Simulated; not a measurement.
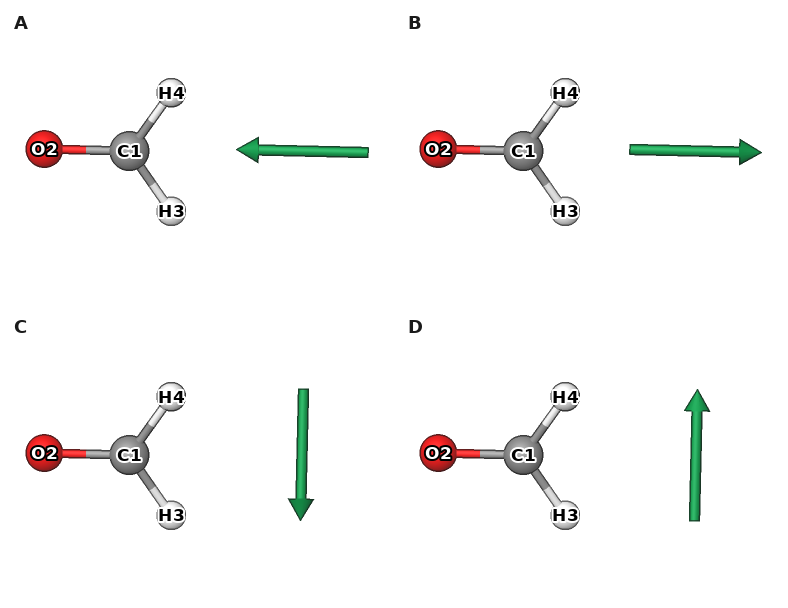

The same molecule four times, each with an arrow. The computed structure is the end point of a PBE0-D4/def2-TZVP optimisation. No frequency run is at hand to confirm it as a minimum. Method: RKS PBE0-D4/def2-TZVP.

Which arrow points along the dipole moment, from the negative to the positive end?

B. The dipole moment is 2.31 D; it points from the side of O2 to the side of H3, H4 (the outermost atoms at the two ends).

The PBE0-D4/def2-TZVP relaxation behind this (4 atoms in its input) took 2 s of wall time on 4 threads of Arm Neoverse V2. The host was shared, and the program was a development build.
